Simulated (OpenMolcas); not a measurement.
**A workflow on CH2N2 (cyanamide)**

Aim: the energy (HF/ANO-RCC-MB), then the energy (CASSCF(6,6)/ANO-RCC-VDZP), then the energy (CASPT2(6,6)/ANO-RCC-VDZP) of CH2N2 (cyanamide). 

Program for the calculation: OpenMolcas 26.06.

## (1) The molecule

CH2N2: 5 atoms, total charge 0, spin state singlet. As SMILES, `N#CN`. Geometry: relaxed at GFN2-xTB.

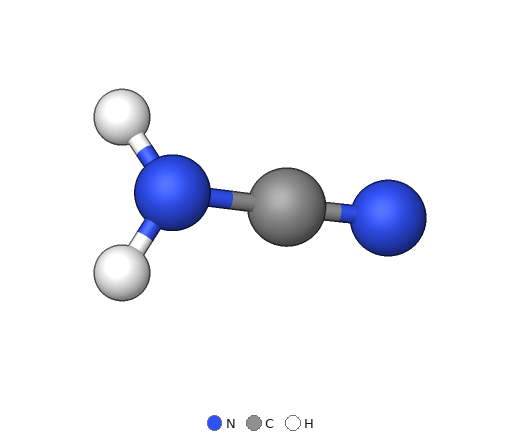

Viewed from a chosen angle; nitrogen blue, carbon grey, hydrogen white.

## (2) A single-point energy at HF/ANO-RCC-MB (DKH2) (run 1)

Input file step1.input:

```
&GATEWAY
  Coord
  5
  bohr
  N      0.85918288    -2.39853488     2.51550893
  C      0.39213707    -0.97810334     0.94905825
  N     -0.04968090     0.60091401    -0.93057673
  H     -1.69238203     0.36615333    -1.86852340
  H      0.49074298     2.40957088    -0.66548595
  Basis = ANO-RCC-MB
  Group = NoSym

&SEWARD

&SCF
  PrOrbitals = 0
```

The run is started by

```sh
export MOLCAS_MEM=1860
pymolcas step1.input > step1.log
```

Output:

```text
--- Start Module: gateway ---

                                              &GATEWAY

                       available to each process: 1.9 GB of memory, 1 thread

++    Symmetry information:
      ---------------------

                    Character Table for C1

                             E
                    a        1  x, y, xy, Rz, z, xz, Ry, yz, Rx, I
--

++    Basis set information:
      ----------------------

      Basis set label: N.ANO-RCC...2S1P.

[... 160 lines left out ...]
      Nuclear repulsion energy =   60.02735511
[... 41 lines left out ...]
                                   SCF        iterations: Energy and convergence statistics
[... 19 lines left out ...]
 *                                             SCF/KS-DFT Program, Final results                                             *
[... 61 lines left out ...]
      Dipole Moment (debye):
[... 11 lines left out ...]
--- Stop Module: scf /rc=_RC_ALL_IS_WELL_ ---
--- Module scf spent 2 seconds ---

.##################.
.# Happy landing! #.
.##################.

    Timing: Wall=7.38 User=3.85 System=0.94
```

It took 8.5 s on 1 thread of Intel Xeon at 2.50GHz (Skylake/Cascade Lake), shared host; peak memory 0.37 GiB.

## (3) A single-point energy at CASSCF(6,6)/ANO-RCC-VDZP (DKH2) (run 2)

Input file step2.input:

```
&GATEWAY
  COORD
  5
  bohr
  N      0.85918288    -2.39853488     2.51550893
  C      0.39213707    -0.97810334     0.94905825
  N     -0.04968090     0.60091401    -0.93057673
  H     -1.69238203     0.36615333    -1.86852340
  H      0.49074298     2.40957088    -0.66548595
  BASIS=ANO-RCC-MB
  GROUP=NoSym

&SEWARD

&RASSCF
  FILEORB=$CurrDir/step1.ScfOrb
  SPIN=1
  NACTEL=6 0 0
  INACTIVE=8
  RAS2=6
  ORBLISTING=Nothing
>>> COPY $Project.RunFile RUNFIL1
>>> COPY $Project.RasOrb INPORB

&GATEWAY
  COORD
  5
  bohr
  N      0.85918288    -2.39853488     2.51550893
  C      0.39213707    -0.97810334     0.94905825
  N     -0.04968090     0.60091401    -0.93057673
  H     -1.69238203     0.36615333    -1.86852340
  H      0.49074298     2.40957088    -0.66548595
  BASIS=ANO-RCC-VDZP
  GROUP=NoSym

&SEWARD
>>> COPY $Project.RunFile RUNFIL2

&EXPBAS

&RASSCF
  FILEORB=$Project.ExpOrb
  SPIN=1
  NACTEL=6 0 0
  INACTIVE=8
  RAS2=6
  ORBLISTING=Nothing
```

The run is started by

```sh
export MOLCAS_MEM=1860
pymolcas step2.input > step2.log
```

Output:

```text
--- Start Module: gateway ---

                                              &GATEWAY

                       available to each process: 1.9 GB of memory, 1 thread

++    Symmetry information:
      ---------------------

                    Character Table for C1

                             E
                    a        1  x, y, xy, Rz, z, xz, Ry, yz, Rx, I
--

++    Basis set information:
      ----------------------

      Basis set label: N.ANO-RCC...2S1P.

[... 247 lines left out ...]
      Note: transformation to natural orbitals
[... 24 lines left out ...]
      RASSCF energy for state  1                   -147.89181062
[... 304 lines left out ...]
      Nuclear repulsion energy =   60.02735511
[... 100 lines left out ...]
      Natural orbitals and occupation numbers for root  1
[... 53 lines left out ...]
      Dipole Moment (debye):
[... 43 lines left out ...]
--

      Average orbitals are written to the RASORB file
      Natural orbitals for root   1 are written to the RASORB.1 file
      Spin density orbitals for root   1 are written to the SPDORB.1 file

--- Stop Module: rasscf /rc=_RC_ALL_IS_WELL_ ---
--- Module rasscf spent 4 seconds ---

.##################.
.# Happy landing! #.
.##################.

    Timing: Wall=26.17 User=15.02 System=2.12
```

Run time: 27 s. Hardware: 1 thread of Intel Xeon at 2.50GHz (Skylake/Cascade Lake), shared host; peak memory 0.39 GiB.

## (4) The energy at CASPT2(6,6)/ANO-RCC-VDZP (DKH2, ipea shift 0.25 Eh, pt2 variant SS) (run 3)

Input file step3.inp:

```
&GATEWAY
 Coord
 5
 bohr
 N      0.85918288    -2.39853488     2.51550893
 C      0.39213707    -0.97810334     0.94905825
 N     -0.04968090     0.60091401    -0.93057673
 H     -1.69238203     0.36615333    -1.86852340
 H      0.49074298     2.40957088    -0.66548595
 Basis = ANO-RCC-VDZP
 Group = NoSym

&SEWARD

&RASSCF
 FileOrb = $CurrDir/step2.RasOrb
 Spin = 1
 Nactel = 6 0 0
 Inactive = 8
 Ras2 = 6
 OrbListing = Nothing

&CASPT2
 Imaginary = 0.2
```

The run is started by

```sh
export MOLCAS_MEM=1860
pymolcas step3.inp > step3.log
```

Output:

```text
--- Start Module: gateway ---

                                              &GATEWAY

                       available to each process: 1.9 GB of memory, 1 thread

++    Symmetry information:
      ---------------------

                    Character Table for C1

                             E
                    a        1  x, y, xy, Rz, z, xz, Ry, yz, Rx, I
--

++    Basis set information:
      ----------------------

      Basis set label: N.ANO-RCC...3S2P1D.

[... 242 lines left out ...]
      Convergence after  4 iterations
[... 21 lines left out ...]
      Natural orbitals and occupation numbers for root  1
[... 23 lines left out ...]
::    RASSCF root number  1 Total energy:   -148.15330088
[... 127 lines left out ...]
      Imaginary shift                            0.20
[... 51 lines left out ...]
      Reference weight:           0.90573
[... 13 lines left out ...]
   (Skipping property calculation,
    use PROP keyword to activate)
--

  Total CASPT2 energies:
::    CASPT2 Root  1     Total energy:   -148.49862632

  A NEW JOBIPH FILE NAMED 'JOBMIX' IS PREPARED.
********************************************************************************
--- Stop Module: caspt2 /rc=_RC_ALL_IS_WELL_ ---
--- Module caspt2 spent 1 second ---

.##################.
.# Happy landing! #.
.##################.

    Timing: Wall=18.37 User=10.68 System=1.51
```

Run time: 20 s. Hardware: 1 thread of Intel Xeon at 2.50GHz (Skylake/Cascade Lake), shared host; peak memory 0.39 GiB.

## (5) Results

| quantity | value |
| --- | --- |
| run 1, HF/ANO-RCC-MB: total energy | -147.77432 Eh |
| run 1, HF/ANO-RCC-MB: dipole moment | 3.88 D |
| run 1, HF/ANO-RCC-MB: HOMO energy | -12.07 eV |
| run 1, HF/ANO-RCC-MB: LUMO energy | 6.46 eV |
| run 1, HF/ANO-RCC-MB: HOMO–LUMO gap | 18.53 eV |
| run 2, CASSCF(6,6)/ANO-RCC-VDZP: total energy | -148.15330 Eh |
| run 2, CASSCF(6,6)/ANO-RCC-VDZP: dipole moment (CASSCF density) | 4.33 D |
| run 3, CASPT2(6,6)/ANO-RCC-VDZP: total energy | -148.49863 Eh |
| run 3, CASPT2(6,6)/ANO-RCC-VDZP: dipole moment (CASSCF density) | 4.33 D |
